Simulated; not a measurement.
# Bands of Bi₂Se₃ quintuple layer bilayer along high-symmetry lines

Bi₂Se₃ quintuple layer bilayer, with a = 4.126 Å in the plane. The bands below were taken from a PBE calculation by the program (a plane-wave cutoff of 420 eV and 12 × 12 × 1 k-points). Zero is the top of the valence band.

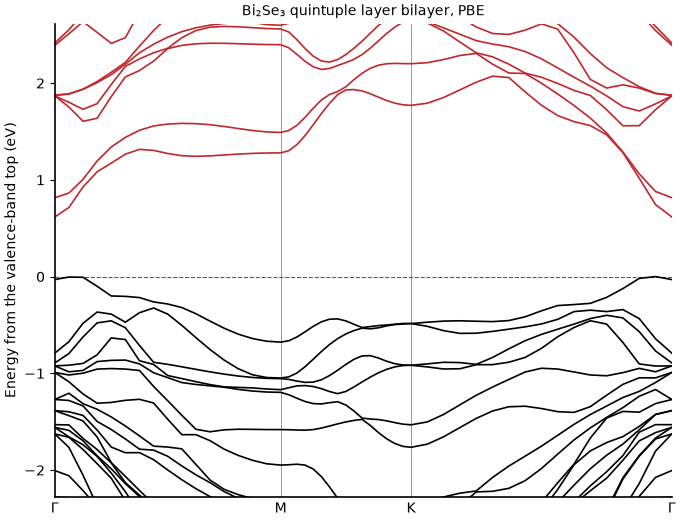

## Questions

1. Where on the path is the highest filled state?
2. Where is the bottom of the conduction band?
3. Is the gap on this path direct, and how large is it?

## Answers

1. Between Γ and K (about 6 % of the way from Γ). Another maximum, between Γ and M (about 6 % of the way from Γ), lies only 5 meV lower.
2. At Γ.
3. Indirect, 0.62 eV; the smallest vertical gap is 0.65 eV.

Spin–orbit coupling is left out.

Cost of the run (SCF, bands and DOS, PBE-D3(BJ), Bi2Se3, 10 atoms, k-mesh 12×12×1, cutoff 420 eV): 1.9 min of wall time on 4 threads of Arm Neoverse V1, shared host.
